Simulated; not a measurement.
# PtBr4: from a guess to a relaxed structure

Aim: relax a trial structure of PtBr4 and see where it ends.

Program: an electronic-structure code. Level of theory: DFT PBE, scalar-relativistic, plane waves, PAW. These are calculated values, not measurements.

## 1. Starting point

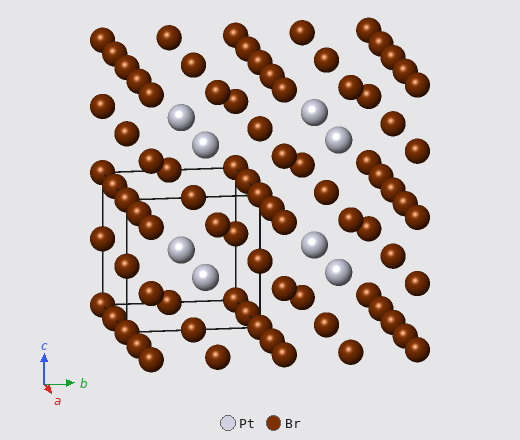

The starting structure, seen slightly off an axis (platinum light grey, bromine brown). 2×2×2 cells are drawn. Atoms on the faces are drawn again on the opposite ones.

As a file:

```xyz
5
Lattice="5.6994 0.0000 0.0000 0.0000 5.6994 0.0000 0.0000 0.0000 5.6994" Properties=species:S:1:pos:R:3 pbc="T T T"
Pt    2.8497    2.8497    2.8497
Br    2.8497    0.0000    0.0000
Br    0.0000    2.8497    0.0000
Br    0.0000    0.0000    2.8497
Br    0.0000    0.0000    0.0000
```

A structure generator made this guess: random cell by space group and Wyckoff sites (Pm-3m, No. 221). The dimensions are guesses.

## 2. Probe: one point on a coarse mesh

File input.yaml:

```yaml
crystal:
  lattice:
    - [5.69940587, 0.0, 0.0]
    - [0.0, 5.69940587, 0.0]
    - [0.0, 0.0, 5.69940587]
  atoms:
    - { symbol: Pt, position: [0.5, 0.5, 0.5] }
    - { symbol: Br, position: [0.5, 0.0, 0.0] }
    - { symbol: Br, position: [0.0, 0.5, 0.0] }
    - { symbol: Br, position: [0.0, 0.0, 0.5] }
    - { symbol: Br, position: [0.0, 0.0, 0.0] }
basis:
  ecutwfc: 420
kpoints:
  mp_grid: { grid: [4, 4, 4] }
hamiltonian:
  xc: pbe
scf:
  occupations: { method: gaussian, width: 0.1 }
  lower_state_search: "off"
output:
  forces: true
  stress: true
  eigenvalues: true
```

Run with:

```
$ dft run input.yaml --threads 1 --pin off --max-ram 2048MiB --backend cpu --events-out ev --progress --plain --runs-dir out
```

Standard output, cut to the lines that bear on the results:

```text
Warning: RAYON_NUM_THREADS=1 ignored (pool sized by the plan → 1); use --threads N
[...]
Pseudopotentials: kind: paw
Pseudopotential: Pt, paw, valence charge 18, recommended cutoff 420 eV (normal), Pt.paw
Pseudopotential: Br, paw, valence charge 7, recommended cutoff 420 eV (normal), Br.paw
Functional definition: PBE
[...]
Crystal: 5 atoms, lattice volume = 185.135 Å³
Basis set: ecut = 420 eV, 3695 PW (Γ), exchange–correlation on 80×80×80 points (8 copies of the dense FFT grid, shifted against one another)
Bands: 28, of which v1, the nominal top of the filled ones, is band 23 counted from 1 (22 counted from 0)
Symmetry: 48 space group operations
Space group: Pm-3m (ITA 221), of the structure as read, at distance tolerance 5.7e-5 Å
[...]
SCF converged after 16 iterations
Free energy (F): -23649.768233 eV
[...]
E sigma→0 (E₀):  -23649.710051 eV
Entropy (-TS):   -0.116365 eV (-23.273 meV/atom)
Fermi energy:    2.220614 eV
[...]
--- Forces (eV/Å), atoms counted from 1 ---
  atom   1  Pt     0.00000000    -0.00000000     0.00000000
  atom   2  Br    -0.00000000    -0.00000000    -0.00000000
  atom   3  Br     0.00000000     0.00000000     0.00000000
  atom   4  Br     0.00000000     0.00000000    -0.00000000
  atom   5  Br    -0.00000000     0.00000000     0.00000000
[...]
--- Stress (GPa, compression-positive) ---
       -1.926567      -0.000000       0.000000
        0.000000      -1.926567      -0.000000
       -0.000000      -0.000000      -1.926567
  P = ⅓ Tr σ = -1.9266 GPa (-19.266 kbar)
--- Band table (eV; the first three rows and the last of 10) ---
[... band rows left out ...]
[...]
```

It took 4.2 s on 1 thread of Arm Neoverse V2, shared host; peak memory 0.38 GiB.

The probe gives pressure -1.9 GPa, largest force 0.00 eV/Å, gap on this mesh none (metal). A guess like this is first relaxed loosely on the coarse mesh.

## 3. Spin check on a coarse mesh

Changes to input.yaml since step 2:

```diff
@@ -6,3 +6,3 @@
   atoms:
-    - { symbol: Pt, position: [0.5, 0.5, 0.5] }
+    - { symbol: Pt, position: [0.5, 0.5, 0.5], spin: 1.0 }
     - { symbol: Br, position: [0.5, 0.0, 0.0] }
@@ -24 +24,4 @@
   eigenvalues: true
+  populations: true
+magnetization:
+  spin_polarized: true
```

Run with:

```
$ dft run input.yaml --threads 1 --pin off --max-ram 2048MiB --backend cpu --events-out ev --progress --plain --runs-dir out
```

Standard output, cut to the lines that bear on the results:

```text
[...]
SCF converged after 34 iterations
Magnetization: 2.0174 μB (24.0087 up, 21.9913 down)
Absolute magnetization: 2.0240 μB (∫|ρ↑−ρ↓|, with the PAW one-centre terms)
Spin contamination: 0.0024 ħ² per cell (⟨S²⟩ above its minimum at these occupations)
[...]
        0.000000      -1.701989       0.000000
        0.000000       0.000000      -1.701989
  P = ⅓ Tr σ = -1.7020 GPa (-17.020 kbar)
--- Band table (eV; the first three rows and the last of 20) ---
[...]
--- Löwdin populations: 5 sites ---
  site symbol       q [e]    m [muB]
     0     Pt     17.6195     0.7639
     1     Br      7.1967     0.2590
     2     Br      7.1967     0.2590
     3     Br      7.1967     0.2590
     4     Br      6.6731     0.4622
  spilling = 0.002549 (of n_electrons = 46.000000)
```

Run time: 17 s. Hardware: 1 thread of Arm Neoverse V2, shared host; peak memory 0.43 GiB.

Site by site:

```
atom  moment in the atom's sphere (μB)  Löwdin electrons
 Pt1                              0.76             17.62
 Br2                              0.22              7.20
 Br3                              0.22              7.20
 Br4                              0.22              7.20
 Br5                              0.42              6.67
```

The same cell is solved with trial moments on Pt. The largest site moment that stays is 0.76 μB and the cell's total 2.02 μB. The workflow keeps spin only above 0.25 μB on a site, so spin is kept from here on.

(Part 1 of 3 ends here.)
